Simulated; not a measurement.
**Single-point calculation of Sn**

The run: single-point calculation of Sn (disordered cell, 16 atoms in the cell). Method and program: DFT PBE, scalar-relativistic, plane waves, PAW, no spin polarisation.

It belongs to a series of runs on one base structure; here: last frame at 650 K on a finer mesh. Figures and captions count atoms from 1; the log counts them from 0 in places.

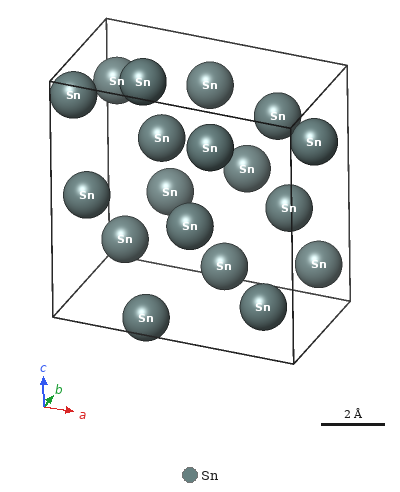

**Figure 1.** The structure as given in the input (spheres-only view of the cell of the calculation, seen slightly off an axis). An atom can appear more than once, as a periodic image.

Input
```yaml
crystal:
  lattice:
    - [8.055981, -0.055309, -0.510063]
    - [-0.055309, 7.819387, -0.213999]
    - [-0.510063, -0.213999, 7.997109]
  atoms:
    - { symbol: Sn, position: [0.0844187644, 0.2649946601, 0.4647572109] }
    - { symbol: Sn, position: [0.0186299428, 0.3325025117, 0.8576038514] }
    - { symbol: Sn, position: [0.502577263, 0.3061825018, 0.4038895859] }
    - { symbol: Sn, position: [0.7921760759, 0.6463168196, 0.8381891852] }
    - { symbol: Sn, position: [0.9180149248, 0.8010924492, 0.1927822056] }
    - { symbol: Sn, position: [0.4671499167, 0.8363190458, 0.85358789] }
    - { symbol: Sn, position: [0.0516797773, 0.9541802492, 0.7594863975] }
    - { symbol: Sn, position: [0.5975852132, 0.9167343099, 0.5042387544] }
    - { symbol: Sn, position: [0.3431575115, 0.1869647511, 0.0164705075] }
    - { symbol: Sn, position: [0.2708324814, 0.9394288978, 0.3356832625] }
    - { symbol: Sn, position: [0.6232188707, 0.1727287947, 0.7972663881] }
    - { symbol: Sn, position: [0.352377153, 0.4621629019, 0.706616129] }
    - { symbol: Sn, position: [0.8323740933, 0.1878095578, 0.1587824018] }
    - { symbol: Sn, position: [0.8508647861, 0.58047639, 0.477442788] }
    - { symbol: Sn, position: [0.5756721904, 0.5917694842, 0.1719047335] }
    - { symbol: Sn, position: [0.1742368345, 0.5462007442, 0.2191006556] }
basis:
  ecutwfc: 420
kpoints:
  mp_grid: { grid: [3, 3, 3] }
hamiltonian:
  xc: pbe
scf:
  occupations: { method: fermi_dirac, width: 0.056 }
output:
  forces: true
  stress: true
  eigenvalues: true
  populations: true
  write_density: true
  write_potential: true
  elf: true
  volumetric_format: npy
```

Run on 2 threads of Intel Xeon @ 2.50GHz (Skylake/Cascade Lake), 189 GiB of memory available, shared host.

Launch command:
```bash
dft run input.yaml --threads 2 --pin off --max-ram 5120MiB --backend cpu --events-out ev --progress --plain --runs-dir out
```

The program's output
```
Engine: dft, x86_64-unknown-linux-gnu
Pseudopotentials: kind: paw
Pseudopotential: Sn, paw, valence charge 14, recommended cutoff 420 eV (normal), Sn.paw
Functional definition: PBE
  parameter kappa = 0.804
  parameter beta = 0.06672455060314922
  exchange = pbe_x(kappa = kappa, mu = beta*pi^2/3)
  correlation = pbe_c(beta = beta)
Crystal: 16 atoms, lattice volume = 501.321 Å³
Basis set: ecut = 420 eV, 9819 PW (Γ), exchange–correlation on 108×108×108 points (8 copies of the dense FFT grid, shifted against one another)
Bands: 135, of which v1, the nominal top of the filled ones, is band 112 counted from 1 (111 counted from 0)
Symmetry: 1 space group operations
Space group: P1 (ITA 1), of the structure as read, at distance tolerance 7.9e-5 Å
k-points: 14 of 27 (time reversal used)
Non-local potential: Sn, projectors of the file, l = 0: 2, l = 1: 2, l = 2: 2, l = 3: 2
PAW form: soft (Blöchl's): semilocal exchange-correlation on the pseudo side does not see the compensation charge
PAW one-centre angular grid: Sn, 590 points (default); XC on 64 Gauss nodes
Initial density: superposition of atomic densities (neutral atoms: chi_scale 0, normalization atom), corrected by the library's trained network
Initial wavefunctions: pseudopotential atomic-orbital guess
Functional: x = pbe(κ = 0.804, μ = 0.2195149727645171), c = pbe(β = 0.06672455060314922)
SCF iter   1: F=—  HF=-96384.292149 eV  |F-HF|=—  |Δ(HF+E_count)|=         —  Δρ=1.62e-3  dr2=3.49e-2  ethr=1.77e-3  ⟨swp⟩=6.0  Hψ=7066  notcnv=0  defer=50
preconditioner: auto → Kerker (q_TF=auto, 2.386 Å⁻¹)  [metal: Δε(μ)=0.070 eV  Ē_g=18.879 eV  σ=0.056 eV  W_gap=0.28  n_scr=108 (ndim 8)  ℏωp=24.8 eV  f_vac=0.005  D(μ)=9.07/eV (n_scr^D=48)]
SCF iter   2: F=—  HF=-96384.276811 eV  |F-HF|=—  |Δ(HF+E_count)|=   1.53e-2  Δρ=1.04e-3  dr2=1.42e-2  ethr=1.56e-5  ⟨swp⟩=3.0  Hψ=3814  notcnv=0  defer=94
SCF iter   3: F=—  HF=-96384.276206 eV  |F-HF|=—  |Δ(HF+E_count)|=   6.05e-4  Δρ=4.79e-4  dr2=1.95e-3  ethr=6.35e-6  ⟨swp⟩=3.0  Hψ=3489  notcnv=0  defer=94
SCF iter   4: F=—  HF=-96384.275696 eV  |F-HF|=—  |Δ(HF+E_count)|=   5.10e-4  Δρ=2.28e-4  dr2=3.28e-4  ethr=8.70e-7  ⟨swp⟩=3.0  Hψ=3509  notcnv=0  defer=94
SCF iter   5: F=—  HF=-96384.275662 eV  |F-HF|=—  |Δ(HF+E_count)|=   3.41e-5  Δρ=6.53e-5  dr2=3.09e-5  ethr=1.47e-7  ⟨swp⟩=2.0  Hψ=3336  notcnv=0  defer=94
SCF iter   6: F=—  HF=-96384.275814 eV  |F-HF|=—  |Δ(HF+E_count)|=   1.52e-4  Δρ=3.27e-5  dr2=5.91e-6  ethr=1.38e-8  ⟨swp⟩=2.0  Hψ=2207  notcnv=0  defer=94
SCF iter   7: F=—  HF=-96384.275813 eV  |F-HF|=—  |Δ(HF+E_count)|=   1.05e-6  Δρ=6.15e-6  dr2=5.09e-7  ethr=2.64e-9  ⟨swp⟩=2.0  Hψ=3335  notcnv=0  defer=94
SCF iter   8: F=—  HF=-96384.275813 eV  |F-HF|=—  |Δ(HF+E_count)|=  1.16e-10  Δρ=2.99e-6  dr2=1.09e-7  ethr=4.46e-11  ⟨swp⟩=16.4  Hψ=13507  notcnv=0
SCF iter   9: F=-96384.275813 eV  HF=-96384.275813 eV  |F-HF|=4.60e-9  |Δ(HF+E_count)|=   1.06e-8  Δρ=1.00e-6  dr2=1.15e-8  ethr=4.46e-11  ⟨swp⟩=9.0  Hψ=10827  notcnv=0
SCF 1 converged in 9 iterations: F = -96384.275813 eV  dr2 = 1.15e-8
  greatest PAW one-centre occupation: 0.991 electrons in one spin orbital (limit 2), on the Sn atom at site 6 (counted from 0), in its partial waves of l = 2
```

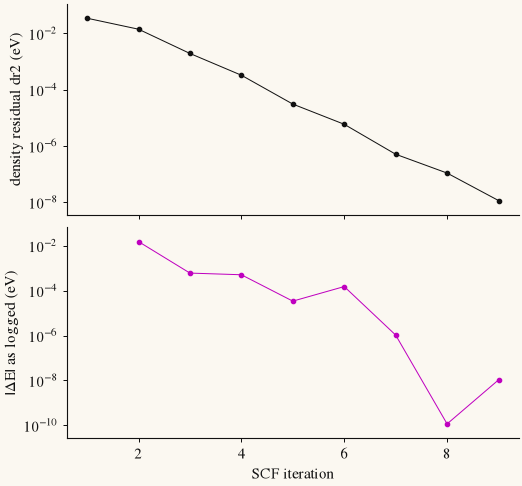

**Figure 2.** Convergence of the self-consistent field: density residual dr2 and size of the energy change against the SCF iteration. The residual falls at every step.

```
SCF converged after 9 iterations
Free energy (F): -96384.275813 eV
Harris-Foulkes:  -96384.275813 eV  (|F-HF|=4.60e-9)
Internal energy: -96384.178627 eV  (E = F + TS)
E sigma→0 (E₀):  -96384.227220 eV
Entropy (-TS):   -0.097186 eV (-6.074 meV/atom)
Fermi energy:    8.865230 eV
--- Per-component energies (eV) ---
  E_band       = -1732.078090
  E_kinetic    = 2971.836756
  E_local      = -15982.768974  (includes V_loc(G=0)·N_el)
  E_nonlocal   = -522.178629
  E_hartree    = 9492.849066
  E_xc         = -6120.155415
  E_vxc        = -1533.108296  (∫ρ·V_xc dr)
  E_paw        = -66160.563971  (= ΣΔE_a)
  E_vpaw       = -5651.550029  (= ΣTr[D̂ρ^β])
  E_aug_tail   = -0.000007  (compensation charges beyond the density's cutoff)
  E_ewald      = -20063.197454
  E_smearing   = -0.097186  (= −TS)
  E_closure    = -0.000000  (closes the sum)
  Σ components = -96384.275813   (vs F -96384.275813, Δ=0.00e0)
--- Forces (eV/Å), atoms counted from 1 ---
  atom   1  Sn     0.02208865    -0.20207998     0.20015138
  atom   2  Sn    -0.16348091     0.14718644     0.16814109
  atom   3  Sn     0.32944306    -0.23122372    -0.13198744
  atom   4  Sn     0.16749252     0.14280521     0.07636639
  atom   5  Sn    -0.37565715     0.72692725    -0.25983222
  atom   6  Sn    -0.73499268    -0.29308167     0.08165042
  atom   7  Sn     0.16727628    -0.30291615    -0.15938320
  atom   8  Sn     0.81128394    -0.25543222    -0.02111699
  atom   9  Sn    -0.01059563    -0.19979705     0.38940573
  atom  10  Sn    -0.55235677     0.28683681    -0.27673838
  atom  11  Sn     0.34073957     0.62674326     0.07431081
  atom  12  Sn     0.08463491     0.12422269     0.29898122
  atom  13  Sn    -0.30865583    -0.04138577    -0.03290972
  atom  14  Sn    -0.01343716    -0.00390260     0.04122716
  atom  15  Sn    -0.33742960     0.08197007    -0.32503782
  atom  16  Sn     0.57364698    -0.60687864    -0.12322419
  max |Σ_I F_I| component: 6.04e-6 eV/Å
--- Stress (GPa, compression-positive) ---
        1.009735      -0.393151       0.381876
       -0.393151       0.003607       0.118485
        0.381876       0.118485       0.410605
  P = ⅓ Tr σ = 0.4746 GPa (4.746 kbar)
--- Band table (eV; the first three rows and the last of 14) ---
  k-point 0: bands = ["-12.7967", "-12.7844", "-12.7602", "-12.7521", "-12.7494", "-12.7408", "-12.7378", "-12.7239", "-12.7205", "-12.7178", "-12.7152", "-12.7117", "-12.7038", "-12.7017", "-12.6988", "-12.6937", "-12.6867", "-12.6827", "-12.6818", "-12.6770", "-12.6707", "-12.6683", "-12.6649", "-12.6627", "-12.6576", "-12.6571", "-12.6532", "-12.6481", "-12.6441", "-12.6436", "-12.6416", "-12.6380", "-12.6363", "-12.6312", "-12.6303", "-12.6243", "-12.6217", "-12.6172", "-12.6124", "-12.6105", "-12.6065", "-12.6030", "-12.5989", "-12.5899", "-12.5857", "-12.5823", "-12.5786", "-12.5716", "-12.5654", "-12.5633", "-12.5575", "-12.5536", "-12.5444", "-12.5407", "-12.5321", "-12.5303", "-12.5274", "-12.5222", "-12.5192", "-12.5111", "-12.5080", "-12.5005", "-12.4971", "-12.4927", "-12.4856", "-12.4838", "-12.4804", "-12.4775", "-12.4754", "-12.4725", "-12.4681", "-12.4650", "-12.4624", "-12.4556", "-12.4524", "-12.4469", "-12.4371", "-12.4191", "-12.4143", "-12.3829", "-1.7277", "-0.1230", "0.2324", "0.3512", "0.8489", "1.0812", "1.2659", "1.6971", "2.0396", "2.2273", "2.4563", "2.6817", "2.7810", "3.4026", "3.6404", "4.0098", "5.3242", "5.4875", "5.6577", "6.0881", "6.1400", "6.3169", "6.5438", "6.8449", "7.3030", "7.6260", "7.9801", "8.1855", "8.6562", "8.7683", "8.9988", "9.2367", "9.4429", "9.7622", "10.0321", "10.1144", "10.2920", "10.3449", "10.4748", "10.7557", "10.9133", "11.0118", "11.0360", "11.1381", "11.3616", "11.4585", "11.5867", "11.8671", "11.9631", "12.2814", "12.3391", "12.4399", "12.5676", "12.7750", "13.0362"]
  k-point 1: bands = ["-12.7985", "-12.7837", "-12.7653", "-12.7605", "-12.7443", "-12.7359", "-12.7311", "-12.7271", "-12.7235", "-12.7163", "-12.7133", "-12.7097", "-12.7017", "-12.6983", "-12.6967", "-12.6919", "-12.6872", "-12.6859", "-12.6812", "-12.6776", "-12.6719", "-12.6705", "-12.6659", "-12.6618", "-12.6582", "-12.6554", "-12.6532", "-12.6518", "-12.6475", "-12.6435", "-12.6423", "-12.6412", "-12.6366", "-12.6347", "-12.6311", "-12.6283", "-12.6234", "-12.6165", "-12.6117", "-12.6096", "-12.6049", "-12.6002", "-12.5958", "-12.5894", "-12.5845", "-12.5816", "-12.5767", "-12.5743", "-12.5662", "-12.5599", "-12.5542", "-12.5501", "-12.5441", "-12.5407", "-12.5346", "-12.5335", "-12.5262", "-12.5220", "-12.5127", "-12.5098", "-12.5046", "-12.5010", "-12.4966", "-12.4925", "-12.4890", "-12.4865", "-12.4797", "-12.4779", "-12.4753", "-12.4717", "-12.4690", "-12.4654", "-12.4643", "-12.4579", "-12.4509", "-12.4460", "-12.4345", "-12.4214", "-12.4161", "-12.3847", "-1.4769", "-0.7604", "0.3125", "0.4625", "0.9300", "1.0486", "1.2656", "1.5413", "1.9812", "2.2160", "2.5133", "2.8537", "3.0355", "3.4355", "3.5333", "4.3103", "5.3753", "5.5501", "5.8667", "5.9392", "6.3363", "6.4106", "6.6962", "7.0368", "7.3553", "7.5918", "7.8125", "8.0880", "8.3875", "8.4730", "8.7619", "8.9435", "9.1092", "9.3848", "9.5093", "9.8241", "10.0829", "10.1873", "10.4147", "10.5826", "10.7651", "10.8155", "11.1604", "11.2788", "11.5468", "11.6515", "11.7810", "11.9143", "12.0624", "12.1733", "12.3707", "12.4770", "12.7225", "12.8091", "13.0394"]
  k-point 2: bands = ["-12.7965", "-12.7859", "-12.7632", "-12.7530", "-12.7489", "-12.7382", "-12.7328", "-12.7267", "-12.7230", "-12.7169", "-12.7100", "-12.7071", "-12.7054", "-12.7014", "-12.6982", "-12.6918", "-12.6873", "-12.6833", "-12.6812", "-12.6775", "-12.6750", "-12.6695", "-12.6653", "-12.6617", "-12.6588", "-12.6558", "-12.6530", "-12.6483", "-12.6473", "-12.6442", "-12.6401", "-12.6385", "-12.6350", "-12.6314", "-12.6272", "-12.6253", "-12.6232", "-12.6196", "-12.6127", "-12.6110", "-12.6059", "-12.6011", "-12.5972", "-12.5938", "-12.5863", "-12.5810", "-12.5756", "-12.5706", "-12.5678", "-12.5644", "-12.5586", "-12.5519", "-12.5428", "-12.5403", "-12.5358", "-12.5319", "-12.5287", "-12.5223", "-12.5179", "-12.5124", "-12.5044", "-12.5029", "-12.4938", "-12.4911", "-12.4889", "-12.4863", "-12.4813", "-12.4782", "-12.4764", "-12.4718", "-12.4717", "-12.4664", "-12.4635", "-12.4540", "-12.4501", "-12.4422", "-12.4339", "-12.4220", "-12.4141", "-12.3806", "-1.4830", "-0.7275", "0.3095", "0.5160", "1.0055", "1.0559", "1.2713", "1.5706", "1.6587", "2.0762", "2.4705", "2.9197", "3.0689", "3.5177", "3.7242", "3.9348", "5.3849", "5.7014", "5.8168", "6.1920", "6.4066", "6.5304", "6.8016", "7.0807", "7.4106", "7.8643", "8.0354", "8.2454", "8.3975", "8.6117", "8.6774", "9.0706", "9.1851", "9.3092", "9.5191", "9.6396", "9.8436", "9.9689", "10.1590", "10.3116", "10.3863", "10.6125", "10.7032", "11.0499", "11.1564", "11.3699", "11.5091", "11.8201", "12.1252", "12.3247", "12.4482", "12.5653", "12.7016", "12.8666", "13.0697"]
  k-point 13: bands = ["-12.7980", "-12.7867", "-12.7657", "-12.7569", "-12.7506", "-12.7346", "-12.7328", "-12.7248", "-12.7195", "-12.7172", "-12.7150", "-12.7068", "-12.7042", "-12.6987", "-12.6953", "-12.6890", "-12.6868", "-12.6839", "-12.6794", "-12.6756", "-12.6729", "-12.6675", "-12.6652", "-12.6637", "-12.6602", "-12.6592", "-12.6555", "-12.6494", "-12.6482", "-12.6426", "-12.6406", "-12.6396", "-12.6381", "-12.6340", "-12.6297", "-12.6261", "-12.6221", "-12.6163", "-12.6119", "-12.6100", "-12.6031", "-12.5993", "-12.5949", "-12.5929", "-12.5865", "-12.5828", "-12.5804", "-12.5725", "-12.5683", "-12.5648", "-12.5560", "-12.5484", "-12.5443", "-12.5426", "-12.5370", "-12.5321", "-12.5259", "-12.5211", "-12.5126", "-12.5101", "-12.5069", "-12.5020", "-12.4950", "-12.4916", "-12.4896", "-12.4856", "-12.4817", "-12.4783", "-12.4756", "-12.4723", "-12.4705", "-12.4667", "-12.4614", "-12.4575", "-12.4535", "-12.4414", "-12.4306", "-12.4252", "-12.4140", "-12.3817", "-1.0426", "-0.5733", "-0.1226", "0.1085", "0.2423", "0.6739", "0.9788", "1.3260", "2.4957", "2.7139", "3.0598", "3.3394", "3.4817", "3.7184", "3.9285", "4.1098", "5.6334", "5.7973", "5.9586", "6.2370", "6.3108", "6.5830", "6.7465", "6.8408", "7.1415", "7.2635", "7.3053", "7.5901", "7.8789", "8.0863", "8.3256", "8.3641", "8.7907", "9.0824", "9.3244", "9.4009", "9.6450", "10.0994", "10.3779", "10.5726", "10.7292", "10.9310", "10.9856", "11.2032", "11.2992", "11.5557", "11.7249", "11.9392", "12.2795", "12.3544", "12.6172", "12.7776", "12.8095", "13.2160", "13.3943"]
--- Löwdin populations: 16 sites ---
  site symbol       q [e]
     0     Sn     14.0119
     1     Sn     14.0026
     2     Sn     13.9365
     3     Sn     13.9728
     4     Sn     13.9691
     5     Sn     14.0032
     6     Sn     13.9521
     7     Sn     13.9888
     8     Sn     13.9471
     9     Sn     13.9593
    10     Sn     13.9501
    11     Sn     13.9366
    12     Sn     13.9527
    13     Sn     13.9547
    14     Sn     13.9827
    15     Sn     13.9388
  spilling = 0.002415 (of n_electrons = 224.000000)
```

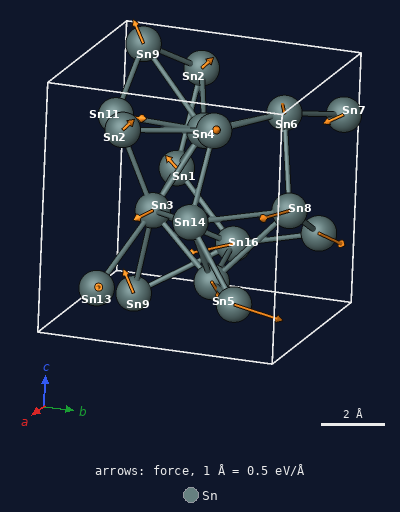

**Figure 3.** Forces on the atoms as orange arrows (ball-and-stick view of the cell of the calculation, seen slightly off an axis; atoms are numbered from 1 in the order of the input); the smallest are left out. The largest act on Sn5 (0.86 eV/Å); Sn8 (0.85 eV/Å); Sn16 (0.84 eV/Å); Sn6 (0.80 eV/Å), among others. The geometry is not a stationary point of this energy.

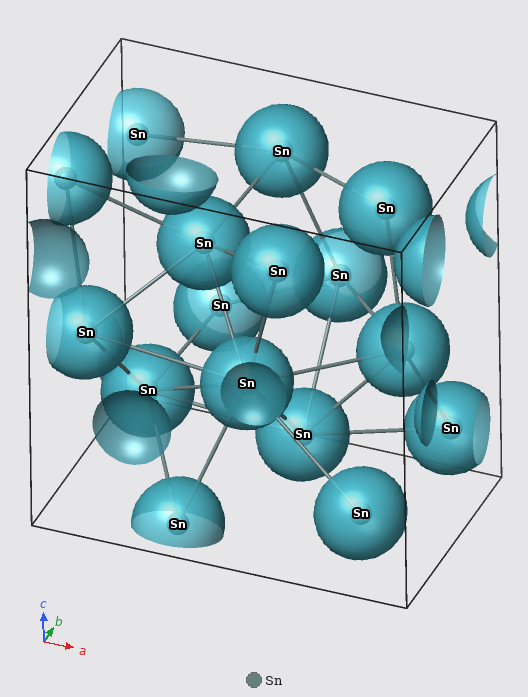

**Figure 4.** Isosurface of the valence electron density at 0.6 e/Å³ (cyan), seen at an oblique angle. Sticks mark near contacts. The outline is the calculation cell. At this value the density breaks into separate islands; it holds about 70 % of the electrons treated as valence (semicore included). It is pinched off along the Sn–Sn (2.82 Å), Sn–Sn (2.89 Å), Sn–Sn (2.98 Å) and Sn–Sn (3.03 Å) contacts. On the grid the lowest density along these lines, outside the cores, is 0.33 e/Å³ (Sn–Sn, 2.82 Å), 0.29 e/Å³ (Sn–Sn, 2.89 Å), 0.25 e/Å³ (Sn–Sn, 2.98 Å) and 0.23 e/Å³ (Sn–Sn, 3.03 Å). The fields are those of the smooth PAW valence density.

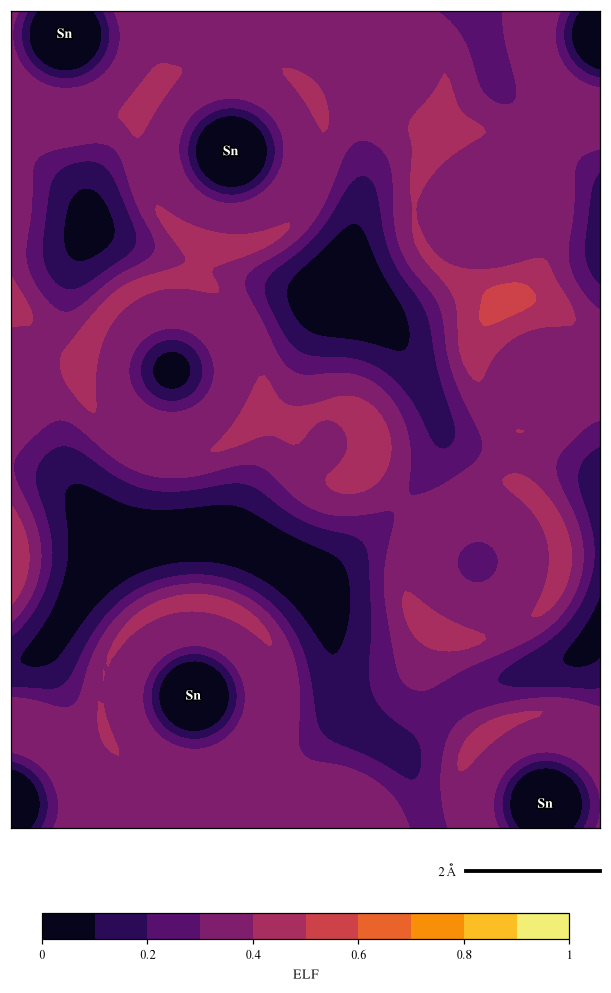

**Figure 5.** ELF on the (011) plane of the calculation cell. Sn–Sn (3.03 Å): the ELF is about 0.45 at the midpoint, as expected for metallic bonding.

Key numbers

```tsv
quantity	value
outcome	converged
electrons treated	224
free energy	−96384.2758 eV
Fermi energy	8.865 eV
gap on the k-point mesh	none (metallic)
pressure	0.47 GPa
largest force (length of the vector)	0.859 eV/Å
wall time	2.6 min (CPU time 5 min)
peak memory	1.4 GiB
```
